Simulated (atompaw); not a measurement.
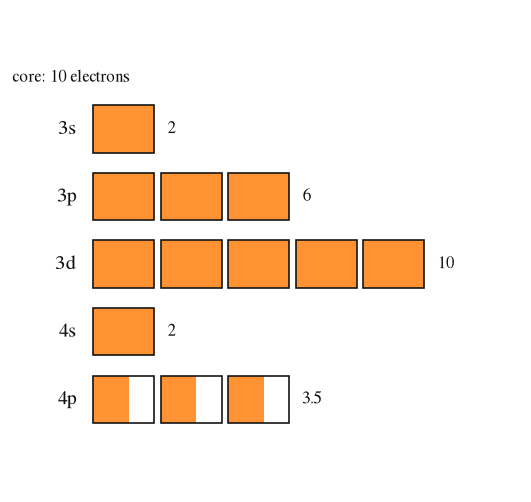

**Figure 1.** The valence shells of the reference configuration: a box for each of the 2l + 1 orbitals, shaded by the share of the shell that is filled, with the electron count at the right.

# Pseudopotential generation, with input and output: Se

System: selenium (Se, Z = 34), core [Ne], reference valence 3s2 3p6 3d10 4s2 4p3.5 (an ion of charge +0.5), valence charge 24.
Method: PAW (atompaw) potential, PBE, scalar-relativistic, made with atompaw 4.2.0.5.

### Outcome

- outcome: ended with an error
- hardware: 1 CPU thread, shared host
- wall time: 4.1 s

### Diagnosis

The generator stopped with the message “atompaw: The overlap operator has at least one negative eigenvalue!”. In words: the overlap operator built from these waves and projectors is not positive definite.

### Input file
```
Se 34
GGA-PBE scalarrelativistic loggrid 1500 logderivrange -18 5 576
4 4 3 0 0 0
4 1 3.5
0 0 0
c
c
v
v
c
v
v
v
2
0.84 0.74 0.80 0.50
n
n
y
1.05
n
custom rrkj gramschmidtortho sinc
3 1 ultrasoft
0.84
0.84
0.64
0.84
0.74
0.74
```

The lines that ask for output files, and the closing END, are left off the end of the input.

Launched with:
```bash
atompaw < Se.input > Se.log
```

### The program's output
```
 Completed calculations for Se (AE)

 Exchange-correlation type: GGA, Perdew-Burke-Ernzerhof

 Radial integration grid is logarithmic
 r0 =   2.4881001E-04 h =   8.4595402E-03   n =      1500 rmax =   8.0000000E+01

 Scalar relativistic calculation

 AEatom converged in  30 iterations
   nz     =  34.00
   delta  =       5.988586130283E-16

 All Electron Orbital energies:
  n  l      occupancy      energy
  1  0      2.0000000E+00 -9.1948258E+02
  2  0      2.0000000E+00 -1.1849630E+02
  3  0      2.0000000E+00 -1.6060928E+01
  4  0      2.0000000E+00 -1.6093897E+00
  2  1      6.0000000E+00 -1.0426835E+02
  3  1      6.0000000E+00 -1.1611791E+01
  4  1      3.5000000E+00 -7.9311398E-01
  3  2      1.0000000E+01 -4.2721080E+00

 Total energy
   Total                    :    -4859.61027513344288

 ---
 Completed calculations for Se (SC)

 Exchange-correlation type: GGA, Perdew-Burke-Ernzerhof

 Radial integration grid is logarithmic
 r0 =   2.4881001E-04 h =   8.4595402E-03   n =      1500 rmax =   8.0000000E+01

 Scalar relativistic calculation

 SCatom converged in   2 iterations
   nz     =  34.00
   delta  =       6.272171856187E-18

 Valence Electron Orbital energies:
  n  l      occupancy      energy
   3  0      2.0000000E+00 -1.6060928E+01
   4  0      2.0000000E+00 -1.6093897E+00
   3  1      6.0000000E+00 -1.1611791E+01
   4  1      3.5000000E+00 -7.9311398E-01
   3  2      1.0000000E+01 -4.2721080E+00

 Total energy
   Total                    :    -4859.61027513160479
   Valence                  :     -856.00822570360140

 PAW parameters:
       lmax =            2
         rc =   0.84408878388087794
        irc =          962
   rc_shape =   0.74346723696735317
    rc_vloc =   0.80230199891895904
    rc_core =   0.50372306172058101
   Vloc: Non norm-conserving form with l= 3;e=   1.0000E+00
   Projector type: RRKJ pseudization + Gram-Schmidt ortho.
   Sinc^2 compensation charge shape zeroed at   7.4347E-01

 Number of basis functions     6
 No.   n  nodes  l      Energy         Cp coeff         Occ
  1    3    2    0   -0.1606093E+02  0.1000000E+01  0.2000000E+01
  2    4    3    0   -0.1609390E+01  0.1079625E-01  0.2000000E+01
  3    3    1    1   -0.1161179E+02  0.1000000E+01  0.6000000E+01
  4    4    2    1   -0.7931140E+00 -0.2107571E+00  0.3500000E+01
  5    3    0    2   -0.4272108E+01  0.1000000E+01  0.1000000E+02
  6  999    1    2    0.1050000E+01 -0.5841311E-03  0.0000000E+00

 Eigenvalues of overlap operator (in the basis of projectors):
    1       -7.41293434E-01
    2        3.08753012E-01
    3        5.97849226E-01
    4        2.70600958E+00
    5        1.15375953E+01
    6        2.10639292E+02

The overlap operator has at least one negative eigenvalue!
It might be not positive definite...
Program is stopping.
This probably means that your projectors are too similar
or that your PAW basis is incomplete.
Advice: try to change your input parameters (f.i. : reference energies).
```

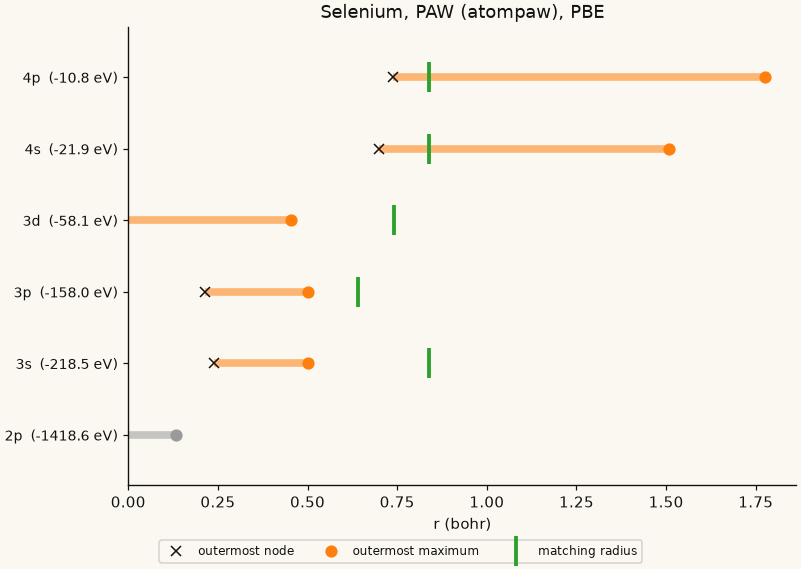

**Figure 2.** Outer shells of the all-electron reference atom: each bar runs from the outermost node (or the nucleus) to the outermost maximum of u(r); the tick is the radius chosen for the pseudo-wave. Shells without a tick have no pseudo-wave of their own. Levels, nodes and maxima are from ld1.x, scalar-relativistic.

- Radii against the shells: 3s: 0.84 bohr, outside the maximum; 3p: 0.64 bohr, outside the maximum; 3d: 0.74 bohr, outside the maximum; 4s: 0.84 bohr, between node and maximum; 4p: 0.84 bohr, between node and maximum.
